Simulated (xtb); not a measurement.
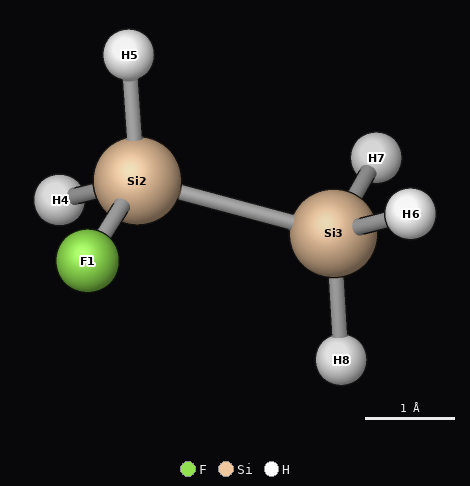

*The structure as given in the input (ball-and-stick view, seen at a tilt; atoms are numbered from 1 in the order of the input).*

## Si2H5F: polarizability calculation

System: Si2H5F.
Method: PTB (xtb 6.7.1 later snapshot).

The geometry comes from this level: PBE0-D4/def2-TZVP.

### Input (input.xyz)
```
8

F     -2.01520     0.98610    -0.22680
Si    -0.57540     0.58110    -0.81360
Si     0.63350    -0.61120     0.80040
H     -0.79870    -0.23750    -2.03390
H      0.12570     1.83470    -1.19570
H      0.84950     0.21820     2.01510
H      1.95570    -0.97110     0.21890
H     -0.08290    -1.85740     1.17980
```

Launch command:
```bash
xtb input.xyz --alpha --ptb > run.log
```

### The program's output
```
* xtb version 6.7.1
   ID    Z sym.   atoms
    1    9 F      1
    2   14 Si     2, 3
    3    1 H      4-8

           -------------------------------------------------
          |                Calculation Setup                |
           -------------------------------------------------

          program call               : xtb input.xyz --alpha --ptb
          coordinate file            : input.xyz
          omp threads                :                     1

           -------------------------------------------------
          |                      P T B                      |
           -------------------------------------------------

                              @@@ @

          ...................................................
          :                      SETUP                      :
          :.................................................:
          :  # atomic orbitals                  64          :
          :  # shells                           30          :
          :  # electrons                        20          :
          :  # open shells                       0          :
          :  max. iterations                     2          :
          :  Hamiltonian                       PTB          :
          :  PC potential                    false          :
          :  electronic temp.          300.0000000     K    :
          :  -> integral cutoff          0.2500000E+02      :
          :  verbosity level                     2          :
          ...................................................

          --- Calculation progress: ---
              1st iteration...
              2nd iteration...
          --- Two-step SCF done. ---

           -------------------------------------------------
          |                Property Printout                |
           -------------------------------------------------

    * Orbital Energies and Occupations

         #    Occupation            Energy/Eh            Energy/eV
      -------------------------------------------------------------
         1        2.0000           -1.3261377             -36.0860
         2        2.0000           -0.8154740             -22.1902
         3        2.0000           -0.7087473             -19.2860
         4        2.0000           -0.5875593             -15.9883
         5        2.0000           -0.5843995             -15.9023
         6        2.0000           -0.5430170             -14.7762
         7        2.0000           -0.4283283             -11.6554
         8        2.0000           -0.4099254             -11.1546
         9        2.0000           -0.3681732             -10.0185
        10        2.0000           -0.3590004              -9.7689 (HOMO)
        11                          0.1303071               3.5458 (LUMO)
        12                          0.1902955               5.1782
        13                          0.2376321               6.4663
        14                          0.2572658               7.0006
        15                          0.2869487               7.8083
        16                          0.3202645               8.7148
        17                          0.3258649               8.8672
        18                          0.3781525              10.2901
        19                          0.3925393              10.6815
        20                          0.4537088              12.3460
        21                          0.5633409              15.3293
       ...                                ...                  ...
        64                        151.3503426            4118.4524
      -------------------------------------------------------------
                  HL-Gap            0.4893075 Eh           13.3147 eV
             Fermi-level            0.0000000 Eh            0.0000 eV

    * Atomic partial charges (q)     Shell populations (p)
    ------------------------------------------------------------------------------------
      #  sym   q                     1          2          3          4          5
    ------------------------------------------------------------------------------------
      1  F    -0.36092               1.33143    0.48182    3.97251    1.55766    0.01750
      2  Si    0.52319               0.67140    0.19345    1.70617    0.44833    0.45747
      3  Si    0.25065               0.71214    0.21098    2.02161    0.58123    0.22338
      4  H    -0.08913               0.77912    0.24583    0.06417
      5  H    -0.08898               0.77909    0.24567    0.06422
      6  H    -0.07828               0.76695    0.23851    0.07282
      7  H    -0.07827               0.76697    0.23822    0.07308
      8  H    -0.07826               0.76693    0.23851    0.07283
    ------------------------------------------------------------------------------------
      total:   0.00000

Wiberg/Mayer (AO) data.
largest (>0.10) Wiberg bond orders for each atom

 ---------------------------------------------------------------------------
     #   Z sym  total        # sym  WBO       # sym  WBO       # sym  WBO
 ---------------------------------------------------------------------------
     1   9      1.075 --     2      0.963
     2  14      3.723 --     4      0.967     5      0.967     1      0.963
                             3      0.812
     3  14      3.787 --     6      0.991     8      0.991     7      0.990
                             2      0.812
     4   1      1.048 --     2      0.967
     5   1      1.048 --     2      0.967
     6   1      1.054 --     3      0.991
     7   1      1.058 --     3      0.990
     8   1      1.054 --     3      0.991
 ---------------------------------------------------------------------------

Topologies differ in total number of bonds
Writing topology from bond orders to xtbtopo.mol

 --------------------------------------
    Molecular dipole moment (a.u.)
    X        Y        Z
 --------------------------------------
    0.4897  -0.1815  -0.0894
 --------------------------------------
    Total dipole moment (a.u. / Debye):
    0.5299   1.3469

 --------------------------------------
    Molecular quadrupole tensor: (a.u.)
         X         Y         Z
    X   -2.2803
    Y    6.2270    0.7610
    Z   -0.4006    1.4330    1.5193

 --------------------------------------
    Numerical polarizability tensor: (a.u.)
         X         Y         Z
    X   43.1345   -1.6483    3.0377
    Y   -1.6483   44.3249   -3.4320
    Z    3.0377   -3.4320   47.3296
 --------------------------------------
    Total isotropic dipole polarizability (a.u. / Å³):
   44.9296   6.6579

------------------------------------------------------------------------
------------------------------------------------------------------------
 total:
 *  cpu-time:     0 d,  0 h,  0 min,  0.019 sec
 * ratio c/w:     1.000 speedup
 SCF:
 *  cpu-time:     0 d,  0 h,  0 min,  0.018 sec
 * ratio c/w:     1.000 speedup
```

### Standard error
```
normal termination of xtb
```

### Key numbers

| quantity | value |
| --- | --- |
| outcome | converged |
| electrons treated | 20 |
| HOMO | −9.77 eV |
| LUMO | 3.55 eV |
| dipole moment | 1.35 D |
| hardware | 1 thread of Arm Neoverse V1, 24 GiB of memory available, shared host |
| peak memory | 0.076 GiB |
